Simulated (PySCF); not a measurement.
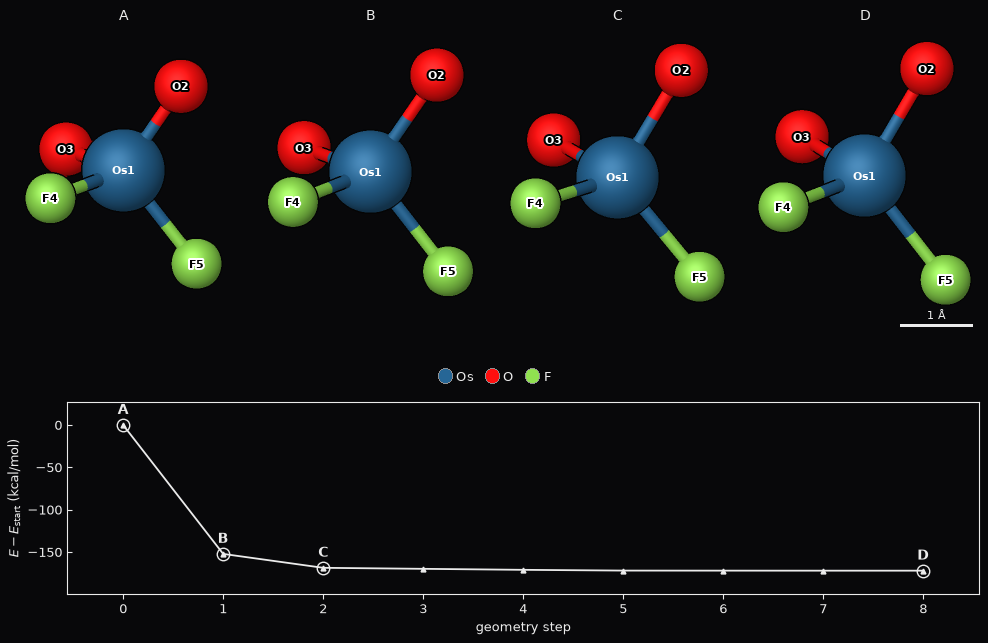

Frames of a relaxation of OsO₂F₂, marked on the history of the run. A ball-and-stick model, seen from a free direction.

All numbers below come from PySCF 2.14.0, RKS BP86, Os def2-SVP with ECP60, O def2-SVP, F def2-SVP; non-relativistic Hamiltonian with scalar-relativistic core potentials; density fitting.

Input
```
mol = gto.M(atom='''
Os     0.00000     0.00000     0.03786
O      0.84590     0.84590     0.88376
O     -0.84590    -0.84590     0.88376
F      0.97320    -0.97320    -0.93534
F     -0.97320     0.97320    -0.93534''',
    basis={'Os': 'def2-SVP', 'O': 'def2-SVP', 'F': 'def2-SVP'},
    ecp={'Os': 'def2-SVP'},
    charge=0, spin=0)
mf = dft.RKS(mol, xc='B88,P86')
mf.grids.atom_grid = (50, 194)  # f atoms: at least (60, 302), unpruned
mf = mf.density_fit()  # Os def2-universal-JKFIT, O def2-universal-JKFIT, F def2-universal-JKFIT
mf.conv_tol = 1e-08; mf.max_cycle = 55
mf.kernel(dm0)
# quasi-Newton relaxation in Cartesian coordinates to a largest gradient under 0.00045 Eh/bohr, steps kept in the point group
```

Command:
```bash
OMP_NUM_THREADS=2 python run.py
```

**Describe the path.**

The largest moves after the best rigid fit, 0.26 Å, are those of O2 and O3. Largest moves by element: O 0.26 Å, F 0.25 Å, Os 0.08 Å. Among the contacts that change: Os1–O2 1.465 → 1.749 Å, Os1–F4 1.686 → 1.877 Å. Among the angles between lasting bonds that change: O2–Os1–O3 109.5° → 95.9°, O2–Os1–F4 109.5° → 112.9°. The energy falls by 171.9 kcal/mol in 8 geometry steps. Largest force component: 17 eV/Å at the start, 0.02 eV/Å at the end. From step 0 to 1: O atoms move most (0.21 Å), energy −152.1 kcal/mol. From step 1 to 2: O atoms move most (0.11 Å), energy −16.4 kcal/mol. From step 2 to 8: F atoms move most (0.06 Å), energy −3.37 kcal/mol.

| step | E − E(0), kcal/mol | largest force component, eV/Å |
| --- | --- | --- |
| 0 | 0.00 | 17.4300 |
| 1 | -152.12 | 4.3025 |
| 2 | -168.52 | 7.0512 |
| 3 | -169.73 | 2.6171 |
| 4 | -170.91 | 1.5185 |
| 5 | -171.79 | 0.2409 |
| 6 | -171.85 | 0.1807 |
| 7 | -171.90 | 0.0105 |
| 8 | -171.90 | 0.0196 |

The PySCF run behind this (5 atoms in its input) took 3 min of wall time on 2 threads of Intel Xeon Platinum 8375C (Ice Lake). The host was shared with other jobs, which can slow a run.
